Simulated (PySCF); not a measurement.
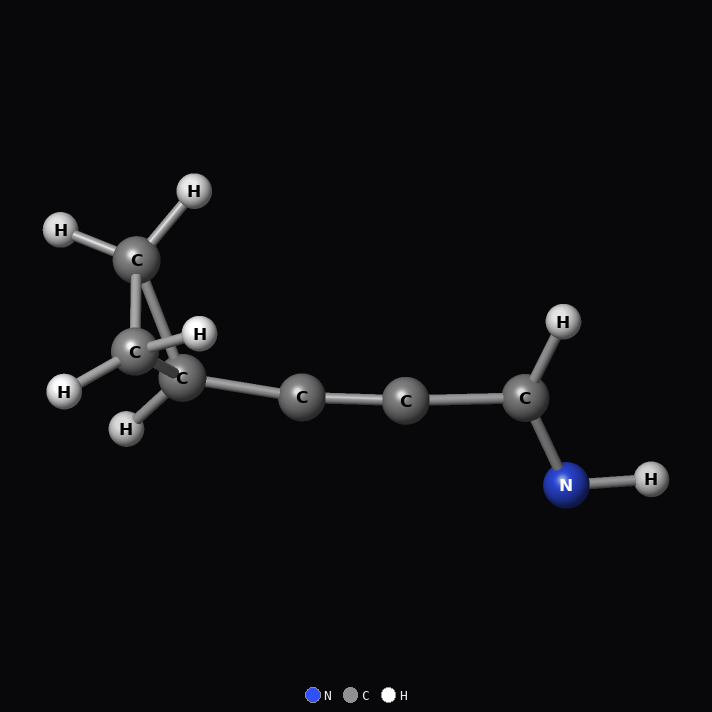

Geometry: a distorted geometry made from a computed GFN2-xTB structure, not a minimum. Level of theory: B3LYP/def2-SVPD, gas phase (PySCF 2.14.0). Excitations: vertical, linear response.

What is the mean static polarisability?

Answer. 85.6 bohr³.

Give the brightest of the 5 lowest singlets at this level.

Answer. 5.04 eV.

Estimate the lowest vertical singlet excitation.

Answer. 4.61 eV.

Estimate the HOMO energy (Kohn–Sham orbital).

Answer. −6.86 eV.

Time and hardware: the TDDFT B3LYP/def2-SVPD run behind this (14 atoms in its input) took 29 s of wall time on one thread of Arm Neoverse V1, with a peak memory of 0.8 GiB. The host was shared, so the time is rough.
